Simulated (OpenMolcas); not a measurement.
## Single-point calculation, with input and output: InClF2 (part 3 of 4)

InClF2, SMILES [F][In]([F])[Cl]; CISD/ANO-R0, RHF, sfX2C (OpenMolcas 26.06). The atoms were displaced at random from an optimised geometry.

Geometry of the input (Å):
```
F  0.6047  0.6519  1.7443
In 0.0277  -0.0395  0.0353
F  0.8373  -1.7333  -0.4856
Cl -1.4106  1.0916  -1.2934
```

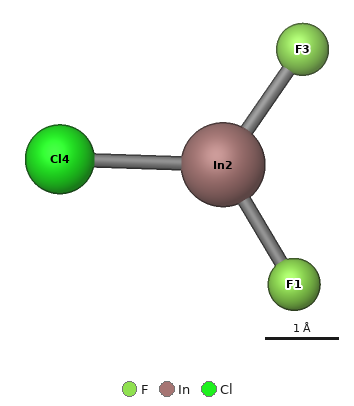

*The input geometry (ball-and-stick view, seen on its broad side; atoms are numbered from 1 in the order of the input). Sticks mark near contacts.*

## The program's output, continued
```
        1 F1     1s        -0.0106   -1.0000   -0.0000   -0.0000   -0.0000    0.0000   -0.0000   -0.0000   -0.0000    0.0000
        2 F1     2s        -0.0000   -0.0018   -0.0000   -0.0000   -0.0000   -0.0000    0.0000   -0.0000   -0.0000    0.0000
        3 F1     2px        0.0000    0.0003    0.0000   -0.0000   -0.0000    0.0000   -0.0000   -0.0000   -0.0000    0.0000
        4 F1     2py       -0.0000    0.0003    0.0000   -0.0000   -0.0000   -0.0000   -0.0000    0.0000    0.0000    0.0000
        5 F1     2pz        0.0000    0.0008    0.0000    0.0000    0.0000    0.0000   -0.0000    0.0000   -0.0000   -0.0000
        6 F3     1s         1.0000   -0.0106    0.0000   -0.0000    0.0000    0.0000    0.0000   -0.0000   -0.0000    0.0000
        7 F3     2s         0.0018   -0.0000   -0.0000   -0.0000    0.0000   -0.0000   -0.0000   -0.0000   -0.0000    0.0000
        8 F3     2px       -0.0004   -0.0000    0.0000   -0.0000    0.0000    0.0000    0.0000   -0.0000   -0.0000    0.0000
        9 F3     2py        0.0008   -0.0000   -0.0000   -0.0000    0.0000   -0.0000   -0.0000   -0.0000    0.0000    0.0000
       10 F3     2pz        0.0002   -0.0000   -0.0000    0.0000   -0.0000    0.0000   -0.0000   -0.0000   -0.0000   -0.0000
       11 IN2    1s        -0.0000    0.0000    0.0000    0.0000    0.0000    0.0000   -0.0000   -0.0000   -0.0000    0.0000
       12 IN2    2s        -0.0000    0.0000    0.0000    0.0000    0.0000    0.0000   -0.0000   -0.0000   -0.0000    0.0000
       13 IN2    3s        -0.0000    0.0000    0.0002    0.0000   -0.0000    0.0000   -0.0000   -0.0000   -0.0000    0.0000
       14 IN2    4s        -0.0001    0.0001   -0.0001   -0.0000   -0.0000   -0.0000    0.0000   -0.0001   -0.0001   -0.0000
       15 IN2    5s        -0.0003    0.0003    0.0000    0.0000    0.0000    0.0000   -0.0000   -0.0004   -0.0006   -0.0000
       16 IN2    2px        0.0000   -0.0000    0.0000    0.0000    0.0000   -0.0000    0.0000    0.0000    0.0000    0.0000
       17 IN2    3px        0.0000   -0.0000    0.0001    0.0003    0.0000   -0.0002    0.0000    0.0000    0.0000   -0.0000
       18 IN2    4px       -0.0000    0.0000   -0.0000   -0.0000   -0.0000    0.0000   -0.0000    0.0001    0.0001    0.0000
       19 IN2    5px       -0.0002    0.0001    0.0000    0.0000    0.0000    0.0000    0.0000    0.0003    0.0004   -0.0001
       20 IN2    2py       -0.0000   -0.0000   -0.0000    0.0000    0.0000    0.0000   -0.0000   -0.0000   -0.0000    0.0000
       21 IN2    3py       -0.0001   -0.0000   -0.0001    0.0001    0.0000    0.0002   -0.0002   -0.0000   -0.0000   -0.0000
       22 IN2    4py        0.0001    0.0000    0.0000   -0.0000   -0.0000   -0.0000    0.0001   -0.0001   -0.0001    0.0000
       23 IN2    5py        0.0004    0.0001   -0.0000    0.0000    0.0000   -0.0000   -0.0000   -0.0003   -0.0003   -0.0001
       24 IN2    2pz       -0.0000   -0.0000    0.0000   -0.0000    0.0000   -0.0000   -0.0000    0.0000    0.0000   -0.0000
       25 IN2    3pz       -0.0000   -0.0001    0.0001   -0.0001    0.0000   -0.0002   -0.0002    0.0000    0.0000    0.0000
       26 IN2    4pz        0.0000    0.0001   -0.0000    0.0000   -0.0000    0.0000    0.0001    0.0001    0.0001   -0.0000
       27 IN2    5pz        0.0001    0.0004    0.0000   -0.0000    0.0000    0.0000   -0.0000    0.0003    0.0004    0.0001
       28 IN2    3d2-       0.0000    0.0000   -0.6530   -0.0731    0.5171    0.2275   -0.4991    0.0000    0.0000   -0.0000
       29 IN2    4d2-       0.0001    0.0000   -0.0000   -0.0000   -0.0000   -0.0000    0.0000    0.0001    0.0001   -0.0000
       30 IN2    3d1-      -0.0000    0.0000    0.3098    0.4967    0.0256    0.8060   -0.0840    0.0000    0.0000    0.0000
       31 IN2    4d1-      -0.0000    0.0001    0.0000    0.0000   -0.0000   -0.0000    0.0000    0.0001    0.0001    0.0000
       32 IN2    3d0        0.0000    0.0000    0.2030   -0.4280   -0.5292    0.1304   -0.6918   -0.0000   -0.0000   -0.0000
       33 IN2    4d0        0.0000    0.0001    0.0000   -0.0000    0.0000   -0.0000    0.0000   -0.0000   -0.0000   -0.0000
       34 IN2    3d1+       0.0000    0.0000    0.6010    0.1455    0.5530   -0.3808   -0.4084   -0.0000   -0.0000    0.0000
       35 IN2    4d1+       0.0000    0.0001    0.0000    0.0000   -0.0000    0.0000    0.0000   -0.0001   -0.0001    0.0000
       36 IN2    3d2+       0.0000   -0.0000   -0.2742    0.7373   -0.3823   -0.3696   -0.3139   -0.0000   -0.0000    0.0000
       37 IN2    4d2+       0.0001   -0.0000   -0.0000    0.0000    0.0000    0.0000    0.0000   -0.0000   -0.0000    0.0000
       38 CL4    1s        -0.0000    0.0000   -0.0000    0.0000    0.0000   -0.0000    0.0000    0.0517   -0.0008   -0.0000
       39 CL4    2s        -0.0000    0.0000   -0.0000    0.0000    0.0000    0.0000    0.0000    0.9986   -0.0134   -0.0000
       40 CL4    3s        -0.0000    0.0000   -0.0000    0.0000    0.0000    0.0000    0.0000    0.0022    0.0015    0.0000
       41 CL4    2px       -0.0000    0.0000   -0.0000    0.0000    0.0000    0.0000    0.0000    0.0086    0.6331    0.7713
       42 CL4    3px       -0.0000    0.0000   -0.0000    0.0000    0.0000    0.0000    0.0000    0.0006    0.0018    0.0012
       43 CL4    2py       -0.0000   -0.0000    0.0000    0.0000   -0.0000   -0.0000    0.0000   -0.0068   -0.5027    0.4730
       44 CL4    3py       -0.0000   -0.0000    0.0000    0.0000   -0.0000   -0.0000   -0.0000   -0.0005   -0.0014    0.0007
       45 CL4    2pz       -0.0000   -0.0000   -0.0000   -0.0000   -0.0000    0.0000    0.0000    0.0080    0.5885   -0.4258
       46 CL4    3pz       -0.0000   -0.0000   -0.0000   -0.0000   -0.0000    0.0000   -0.0000    0.0006    0.0017   -0.0007

          Orbital           21        22        23        24        25        26        27        28        29        30
          Occ. No.          2.0000    2.0000    2.0000    2.0000    2.0000    1.9998    1.9998    1.9998    1.9998    1.9997

        1 F1     1s         0.0000   -0.0000    0.0000   -0.0002   -0.0003    0.0008   -0.0029   -0.0001   -0.0003   -0.0022
        2 F1     2s         0.0000    0.0004   -0.0001    0.0021    0.0031   -0.0529    0.0542    0.0028    0.0017   -0.0331
        3 F1     2px       -0.0000   -0.0002    0.0002   -0.0003   -0.0009    0.0354    0.0056    0.0151    0.0230   -0.0126
        4 F1     2py       -0.0000   -0.0002    0.0002   -0.0008   -0.0007   -0.0517   -0.0280    0.0102    0.0126   -0.0066
        5 F1     2pz       -0.0000   -0.0005   -0.0000   -0.0015   -0.0023    0.0029   -0.0146   -0.0100   -0.0161   -0.0263
        6 F3     1s        -0.0000   -0.0000    0.0000   -0.0001    0.0002    0.0012    0.0027   -0.0001    0.0003   -0.0020
        7 F3     2s        -0.0000    0.0004   -0.0001    0.0019   -0.0030   -0.0587   -0.0408    0.0019   -0.0012   -0.0265
        8 F3     2px        0.0000   -0.0002    0.0002   -0.0005    0.0012    0.0293   -0.0061    0.0133   -0.0229   -0.0148
        9 F3     2py       -0.0000    0.0004    0.0000    0.0013   -0.0022    0.0005   -0.0182    0.0094   -0.0179    0.0223
       10 F3     2pz       -0.0000    0.0001   -0.0001    0.0006   -0.0005    0.0493   -0.0363   -0.0089    0.0114    0.0018
       11 IN2    1s         0.0000   -0.0001   -0.0000   -0.0000   -0.0000   -0.0000    0.0000    0.0000   -0.0000   -0.0000
       12 IN2    2s         0.0000    0.0024   -0.0000    0.0000   -0.0000   -0.0001    0.0000    0.0000   -0.0000   -0.0002
       13 IN2    3s         0.0000    0.0950   -0.0000    0.0004   -0.0000   -0.0003    0.0000    0.0000   -0.0000   -0.0006
       14 IN2    4s        -0.0000    0.9954   -0.0002    0.0039   -0.0002   -0.0011    0.0001    0.0001   -0.0000   -0.0017
       15 IN2    5s        -0.0000    0.0002    0.0000   -0.0009    0.0000    0.0090   -0.0016   -0.0005   -0.0001   -0.0275
       16 IN2    2px       -0.0000    0.0000   -0.0001   -0.0001    0.0000    0.0000   -0.0000   -0.0000   -0.0000   -0.0000
       17 IN2    3px        0.0000   -0.0000    0.0109    0.0111   -0.0013    0.0002   -0.0000    0.0000   -0.0000    0.0000
       18 IN2    4px       -0.0000   -0.0028    0.6989    0.7101   -0.0826    0.0046   -0.0005    0.0015   -0.0001    0.0002
       19 IN2    5px        0.0000   -0.0001   -0.0008   -0.0017    0.0002    0.0157    0.0012   -0.0044    0.0004   -0.0063
       20 IN2    2py        0.0000   -0.0000   -0.0000    0.0000   -0.0001   -0.0000   -0.0000    0.0000   -0.0000    0.0000
       21 IN2    3py       -0.0000    0.0000    0.0081   -0.0067    0.0115   -0.0001   -0.0000    0.0000   -0.0000   -0.0000
       22 IN2    4py        0.0000    0.0019    0.5229   -0.4286    0.7363   -0.0034   -0.0009    0.0012   -0.0001   -0.0003
       23 IN2    5py       -0.0001    0.0001   -0.0007    0.0011   -0.0021   -0.0143   -0.0278   -0.0022   -0.0020    0.0034
       24 IN2    2pz        0.0000    0.0000    0.0000   -0.0000   -0.0001    0.0000   -0.0000   -0.0000   -0.0000   -0.0000
       25 IN2    3pz       -0.0000   -0.0000   -0.0076    0.0087    0.0105    0.0002   -0.0001   -0.0000   -0.0000    0.0000
       26 IN2    4pz        0.0000   -0.0022   -0.4877    0.5579    0.6709    0.0041   -0.0018   -0.0012   -0.0000    0.0003
       27 IN2    5pz       -0.0001   -0.0001    0.0007   -0.0014   -0.0019    0.0120   -0.0286    0.0014   -0.0021   -0.0060
       28 IN2    3d2-       0.0000   -0.0001    0.0000   -0.0000    0.0000    0.0000   -0.0000    0.0000   -0.0000    0.0000
       29 IN2    4d2-       0.0000    0.0000   -0.0001    0.0019   -0.0006   -0.2914    0.4951   -0.0252    0.5512   -0.5884
       30 IN2    3d1-       0.0000    0.0001    0.0000   -0.0000    0.0000    0.0000   -0.0000   -0.0000   -0.0000   -0.0000
       31 IN2    4d1-       0.0000   -0.0004   -0.0011    0.0020   -0.0001   -0.6930    0.1375    0.5160    0.0011    0.4511
       32 IN2    3d0        0.0000    0.0000   -0.0000    0.0000    0.0000    0.0000   -0.0001    0.0000    0.0000   -0.0000
       33 IN2    4d0        0.0000   -0.0001    0.0009    0.0002   -0.0006   -0.0335    0.7127   -0.4500   -0.4560    0.2334
       34 IN2    3d1+       0.0000    0.0000    0.0000    0.0000    0.0000   -0.0000   -0.0000   -0.0000   -0.0000   -0.0000
       35 IN2    4d1+       0.0000    0.0001   -0.0000   -0.0023   -0.0004    0.5150    0.3038    0.1651    0.5642    0.5278
       36 IN2    3d2+       0.0000   -0.0000    0.0000    0.0000    0.0000   -0.0000   -0.0000   -0.0000    0.0000    0.0000
       37 IN2    4d2+       0.0000    0.0002   -0.0015   -0.0009   -0.0003    0.3570    0.3008    0.7036   -0.4050   -0.3269
       38 CL4    1s         0.0000   -0.0000   -0.0000    0.0000   -0.0000   -0.0006    0.0001    0.0000    0.0000   -0.0004
       39 CL4    2s        -0.0000   -0.0001   -0.0000    0.0002   -0.0000   -0.0043    0.0005    0.0003    0.0000   -0.0023
       40 CL4    3s         0.0000    0.0001    0.0002   -0.0018    0.0001    0.0865   -0.0097   -0.0026   -0.0004   -0.0702
       41 CL4    2px       -0.0643   -0.0001   -0.0001    0.0003   -0.0000   -0.0024    0.0002    0.0011   -0.0000   -0.0010
       42 CL4    3px       -0.0001    0.0002    0.0003   -0.0011    0.0000    0.0041    0.0067   -0.0368    0.0021    0.0206
       43 CL4    2py        0.7235    0.0000    0.0000   -0.0002   -0.0000    0.0021    0.0010    0.0005    0.0000    0.0009
       44 CL4    3py        0.0010   -0.0002   -0.0000    0.0009    0.0003   -0.0117   -0.0782   -0.0219   -0.0036   -0.0189
       45 CL4    2pz        0.6873   -0.0001   -0.0000    0.0003   -0.0000   -0.0022    0.0014   -0.0004    0.0001   -0.0010
       46 CL4    3pz        0.0010    0.0002    0.0000   -0.0010    0.0003   -0.0011   -0.0757    0.0183   -0.0053    0.0189

          Orbital           31        32        33        34        35        36        37        38        39        40
          Occ. No.          1.9996    1.9994    1.9990    1.9977    1.9951    1.9946    1.9932    1.9873    1.9844    1.9822

        1 F1     1s         0.0007   -0.0018    0.0002   -0.0058   -0.0052    0.0005   -0.0038   -0.0084    0.0004    0.0000
        2 F1     2s        -0.2897    0.6856    0.6432   -0.0739   -0.0025   -0.0004   -0.0542   -0.0385    0.0069   -0.0052
        3 F1     2px       -0.0239    0.0124    0.0065   -0.0567    0.3404   -0.0612   -0.4098    0.0568    0.4415   -0.5577
        4 F1     2py       -0.0018    0.0567    0.0571    0.0366   -0.5295   -0.0016    0.5566   -0.1461    0.2951   -0.3476
        5 F1     2pz       -0.0455    0.0883    0.0814   -0.0600    0.0163    0.0304   -0.1039   -0.1605   -0.2664    0.3407
        6 F3     1s         0.0007    0.0018    0.0001    0.0057   -0.0050    0.0005    0.0038   -0.0082    0.0004   -0.0000
        7 F3     2s        -0.2865   -0.6919    0.6392    0.0749    0.0010   -0.0006    0.0572   -0.0408    0.0075    0.0045
        8 F3     2px       -0.0270   -0.0238    0.0167    0.0557    0.2959   -0.0592    0.3499    0.0252    0.5005    0.5049
        9 F3     2py        0.0407    0.0873   -0.0799   -0.0497    0.0489   -0.0363   -0.0267    0.1683    0.3316    0.3403
       10 F3     2pz       -0.0040    0.0506   -0.0519    0.0439    0.5777   -0.0036    0.5849    0.1270   -0.3020   -0.2853
       11 IN2    1s        -0.0001   -0.0000   -0.0002   -0.0000    0.0001    0.0000   -0.0000   -0.0010    0.0001   -0.0000
       12 IN2    2s        -0.0003   -0.0000   -0.0010   -0.0000    0.0003    0.0001   -0.0000   -0.0045    0.0003   -0.0000
       13 IN2    3s        -0.0009   -0.0000   -0.0038   -0.0001    0.0007    0.0004   -0.0001   -0.0146    0.0010   -0.0000
       14 IN2    4s        -0.0030   -0.0002   -0.0166   -0.0004    0.0016    0.0013   -0.0004   -0.0466    0.0031   -0.0001
       15 IN2    5s        -0.0019   -0.0008   -0.0541    0.0013   -0.0321   -0.0076    0.0040    0.5400   -0.0376    0.0013
       16 IN2    2px        0.0001    0.0000    0.0000    0.0000   -0.0001    0.0001    0.0000    0.0001   -0.0001    0.0000
       17 IN2    3px        0.0009    0.0001    0.0000    0.0001   -0.0011    0.0010    0.0001    0.0016   -0.0008    0.0001
       18 IN2    4px        0.0128    0.0014   -0.0020    0.0011   -0.0132    0.0103    0.0007    0.0161   -0.0090    0.0007
       19 IN2    5px       -0.0169   -0.0025   -0.0034   -0.0108    0.1582   -0.1684   -0.0113   -0.0548    0.2199   -0.0138
       20 IN2    2py       -0.0000   -0.0001   -0.0000   -0.0001    0.0001    0.0000   -0.0000   -0.0001   -0.0000    0.0000
       21 IN2    3py       -0.0006   -0.0009   -0.0000   -0.0010    0.0009    0.0006   -0.0003   -0.0013   -0.0002    0.0001
       22 IN2    4py       -0.0096   -0.0165    0.0008   -0.0107    0.0106    0.0062   -0.0031   -0.0139   -0.0028    0.0009
       23 IN2    5py        0.0126    0.0264    0.0014    0.1097   -0.1295   -0.0970    0.0822    0.0580    0.1306   -0.0090
       24 IN2    2pz        0.0001   -0.0001    0.0000   -0.0001   -0.0001   -0.0000   -0.0000    0.0001    0.0000    0.0000
       25 IN2    3pz        0.0008   -0.0009    0.0000   -0.0009   -0.0011   -0.0005   -0.0002    0.0015    0.0002    0.0000
       26 IN2    4pz        0.0118   -0.0156   -0.0018   -0.0099   -0.0126   -0.0056   -0.0023    0.0153    0.0022    0.0003
       27 IN2    5pz       -0.0155    0.0248   -0.0018    0.1022    0.1549    0.0862    0.0714   -0.0687   -0.1168    0.0069
       28 IN2    3d2-       0.0001   -0.0002    0.0002    0.0002    0.0001    0.0000    0.0001    0.0005   -0.0000    0.0002
       29 IN2    4d2-       0.0205   -0.0495   -0.0356    0.0821    0.0299    0.0044    0.0251    0.0484    0.0007    0.0467
       30 IN2    3d1-       0.0002   -0.0000   -0.0001    0.0000    0.0002   -0.0002    0.0000    0.0002   -0.0002    0.0000
       31 IN2    4d1-       0.1230   -0.0067   -0.0142    0.0148    0.0915   -0.0449    0.0025    0.0361   -0.0370    0.0036
       32 IN2    3d0        0.0000   -0.0002   -0.0001    0.0003    0.0000    0.0002    0.0001   -0.0001    0.0001   -0.0002
       33 IN2    4d0        0.0243   -0.0634    0.0042    0.1147    0.0170    0.0331    0.0361   -0.0005    0.0281   -0.0460
       34 IN2    3d1+      -0.0001   -0.0001   -0.0002    0.0001   -0.0001   -0.0000    0.0001   -0.0006    0.0000    0.0002
       35 IN2    4d1+      -0.0409   -0.0326    0.0380    0.0651   -0.0488   -0.0103    0.0208   -0.0582   -0.0028    0.0496
       36 IN2    3d2+      -0.0001   -0.0001    0.0001    0.0001   -0.0001   -0.0003    0.0001   -0.0001   -0.0002   -0.0001
       37 IN2    4d2+      -0.0572   -0.0309    0.0001    0.0520   -0.0472   -0.0546    0.0177   -0.0152   -0.0489   -0.0317
       38 CL4    1s        -0.0003   -0.0000    0.0002   -0.0000    0.0041   -0.0001   -0.0001   -0.0047    0.0003   -0.0000
       39 CL4    2s        -0.0030   -0.0000    0.0004   -0.0002    0.0233   -0.0004   -0.0007   -0.0274    0.0018   -0.0001
       40 CL4    3s         0.8794    0.0012    0.4260    0.0029    0.1182   -0.0107   -0.0028   -0.0189   -0.0018    0.0002
       41 CL4    2px       -0.0003    0.0000   -0.0000    0.0001    0.0038    0.0024   -0.0001   -0.0061   -0.0012    0.0001
       42 CL4    3px       -0.1003   -0.0028   -0.0239   -0.0587   -0.1339   -0.7196    0.0133    0.3641   -0.2111    0.0119
       43 CL4    2py        0.0003   -0.0003    0.0000   -0.0017   -0.0029    0.0015   -0.0004    0.0047   -0.0013    0.0001
       44 CL4    3py        0.0725    0.0313    0.0132    0.6810    0.0592   -0.4369   -0.1183   -0.3301   -0.0801    0.0073
       45 CL4    2pz       -0.0003   -0.0003   -0.0000   -0.0017    0.0034   -0.0014   -0.0006   -0.0055    0.0013   -0.0001
       46 CL4    3pz       -0.0905    0.0298   -0.0188    0.6497   -0.0740    0.3931   -0.1053    0.3767    0.0651   -0.0023

          Orbital           41        42        43        44        45        46
          Occ. No.          1.9567    1.9249    0.0958    0.0394    0.0320    0.0198
```

Run time: the OpenMolcas run behind this (4 atoms in its input) took 9.6 s of wall time on one thread of Arm Neoverse N1. Command: `pymolcas run.inp > run.log`. The host was shared with other jobs.
